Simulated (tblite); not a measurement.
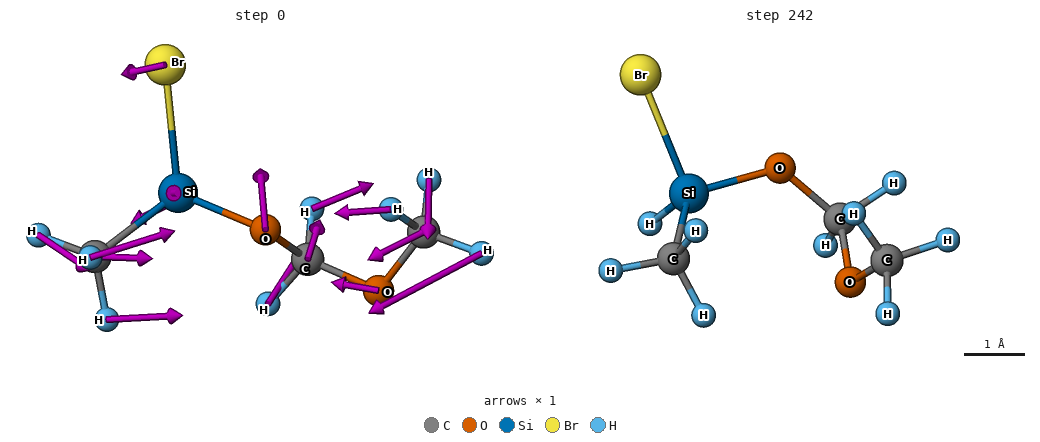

The structure of C3H9BrO2Si before (left) and after (right) a relaxation, at one scale. The purple arrows give the displacements, at their true length.

Style: ball-and-stick. Shown at a tilt.

Theory: tblite, GFN2-xTB geometry optimisation, gas phase. 

Q: Describe what moved and what it gained.

A: An H atom moves most after the best rigid fit: 2.27 Å. Largest moves by element: H 2.27 Å, O 1.73 Å, C 1.15 Å, Br 0.96 Å, Si 0.47 Å. Near-neighbour distances that change, for instance: O–Si 1.714 → 1.625 Å, C–Si 1.851 → 1.891 Å, Br–Si 2.235 → 2.200 Å, C–H 1.120 → 1.087 Å. Bond angles that change, for instance: C–O–Si 106.5° → 125.5°, O–Si–Br 110.1° → 98.5°, C–Si–H 105.8° → 113.2°. Among other motions, groups turn about C–O by about 125°, O–Si by about 55°. After 242 geometry steps the energy has fallen by 0.915 eV. The run took 1.6 s on 1 thread of Arm Neoverse V2, with other jobs on the host.
